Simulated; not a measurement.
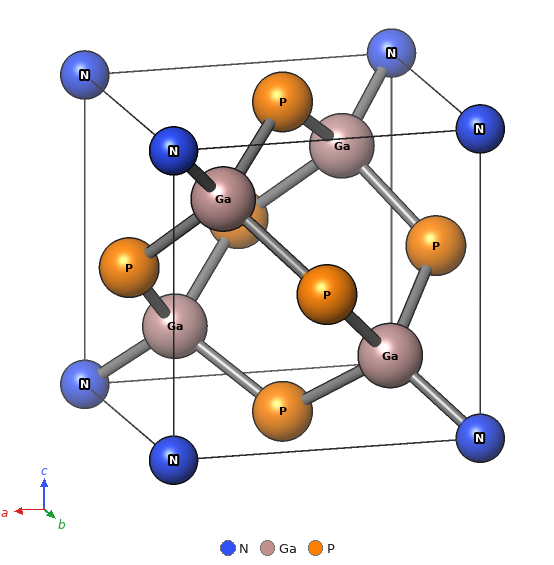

This ball-and-stick model is shown from a general direction. The lines enclose the conventional unit cell; boundary atoms appear with their images.

Ga$_{4}$P$_{3}$N, space group P-43m (No. 215), a = 5.21 Å, b = 5.21 Å, c = 5.21 Å, α = 90.00°, β = 90.00°, γ = 90.00°.

Results below were computed with an electronic-structure code, difference of finished runs, DFT, HSE06, plane waves, PAW; the settings were E_cut = 420 eV.

Question: How large a gap does the method give, if there is one?

Answer: A semiconductor at this level, with a gap of 0.64 eV.

The initial geometry was a structure type filled with these elements by a generator (whether the compound takes this form wasn't checked). Earlier steps of the study may have refined or changed the cell and positions. It went into a calculation with the program.
